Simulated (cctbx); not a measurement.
# What bonding does to the structure factors of LiPb

LiPb (space group Pm3̄m, No. 221); a = 3.560 Å. Static structure factors of the conventional cell, from a density by PBE in GPAW (a 550 eV cutoff and 7 × 7 × 7 k-points), are set against those of free spherical atoms at the same places. The cell and the atoms were relaxed with PBE first.

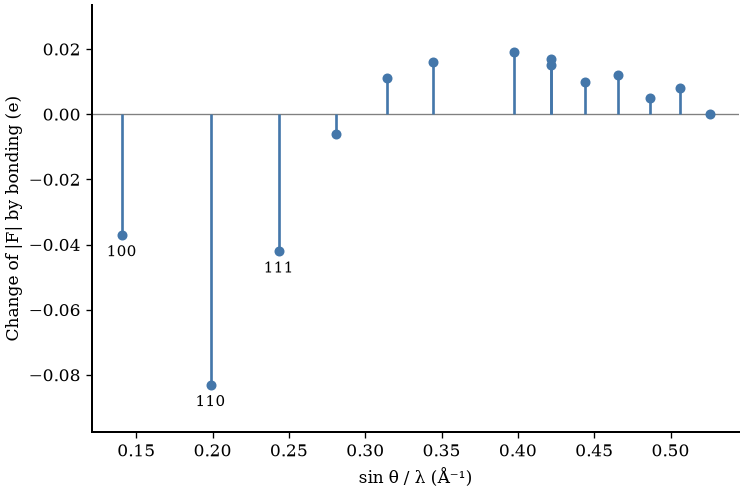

Among the reflections shown the largest change is on 110: |F| goes from 71.36 to 71.27 e, a change of −0.1 %. Past 0.34 Å⁻¹ no reflection shown changes by more than 0.02 e. Bonding rearranges the outer electrons, which are spread out and therefore scatter to small angles alone.

The structure is taken as given: this run doesn't tell whether it is the form that the compound takes at room conditions.

Values given without a source come from calculations.

Measured cost of this study's runs, whether or not they are used above (LiPb), on shared hosts:

| program | run | level | atoms | k-mesh | cutoff | hardware | wall time |
| --- | --- | --- | --- | --- | --- | --- | --- |
| GPAW | SCF and density | PBE | 2 | 7×7×7 | 550 eV | 4 MPI ranks of Arm Neoverse N1 | 7 s |
| cctbx | structure factors | – | – | – | – | 1 thread of Arm Neoverse N1 | 0.89 s |

Each time is that of one step. Some steps read the files of earlier runs, which need not all be listed here.
